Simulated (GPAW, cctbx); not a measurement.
# IrO₂: does the functional change the density? PBE, LDA, RPBE and r²SCAN

IrO₂ (space group P4₂/mnm, No. 136), a = 4.523 Å and c = 3.177 Å. The same cell was run with PBE, LDA, RPBE and r²SCAN in GPAW, and the bars show how far three structure factors of the conventional cell lie from those by PBE. The cell and the atoms were relaxed with PBE first. Core electrons are frozen as in free atoms, for r²SCAN as in those by PBE.

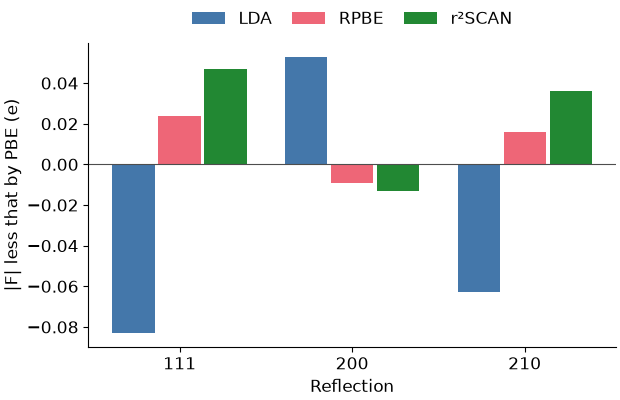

```
functional  F(111) (e)  F(200) (e)  F(210) (e)
       PBE      18.797     110.941      12.603
       LDA      18.714     110.994      12.540
      RPBE      18.821     110.932      12.619
    r²SCAN      18.844     110.928      12.639
```

The largest difference is −0.083 e, by LDA on 111. For comparison, bonding itself changes |F| of 111 by 0.616 e with PBE, so the choice of functional is a small correction to it.

Unless a measurement is named, the values are calculated.

Run times and hardware (IrO2), on shared hosts:

| program | run | level | atoms | k-mesh | cutoff | hardware | runs | wall time |
| --- | --- | --- | --- | --- | --- | --- | --- | --- |
| GPAW | SCF and density | PBE | 6 | 6×4×4 | 550 eV | 4 MPI ranks of Arm Neoverse N1 | 1 | 27 s |
| cctbx | structure factors | – | – | – | – | 1 thread of Arm Neoverse N1 | 4 | 0.44 to 0.46 s each |
| GPAW | SCF and density | LDA | 6 | 6×4×4 | 550 eV | 4 MPI ranks of Arm Neoverse N1 | 1 | 25 s |
| GPAW | SCF and density | RPBE | 6 | 6×4×4 | 550 eV | 4 MPI ranks of Arm Neoverse N1 | 1 | 26 s |
| GPAW | SCF and density | r2SCAN | 6 | 6×4×4 | 550 eV | 4 MPI ranks of Arm Neoverse N1 | 1 | 55 s |

Each time is that of one step. Some steps read the files of earlier runs, which need not all be listed here.
